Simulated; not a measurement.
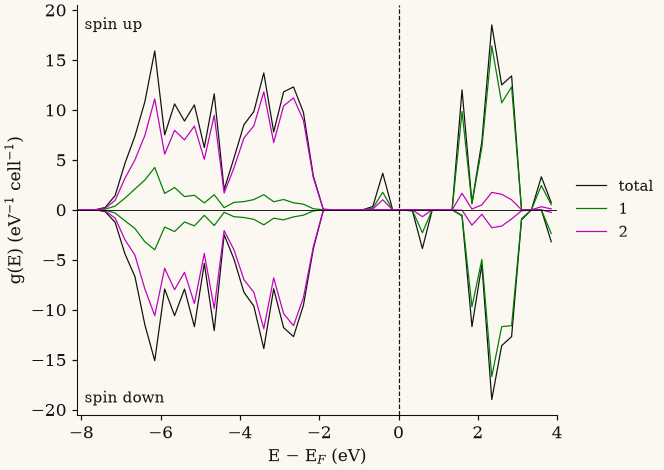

Density of states. Energies are counted from the Fermi level. The partial curves are projected on Löwdin-orthogonalised atomic shells. Spin-down states are drawn negative.

Calculation on Zr8O15 (defect cell), 23 atoms in the cell, cell charge +1 e.

DFT with PBE, PAW plane waves, spin-polarised, 3×3×3 k mesh, 420 eV cutoff.

The numbered curves are projections. Which is which? The candidates: O 2p, Zr 4d.

Answer. 1 is Zr 4d; 2 is O 2p.

What do the unequal spin channels mean for the moment?

Answer. The two spin channels differ: the cell has a net moment of 1.0 μB, with spin up in the majority.

The atoms aren't at rest in this cell (largest force 1.8 eV/Å), so the relaxed material can differ. The cell carries a charge of +1 e on a uniform background.

The run behind this (23 atoms in its input) took 1.9 min on 4 threads (processor not recorded). The program was a development build.
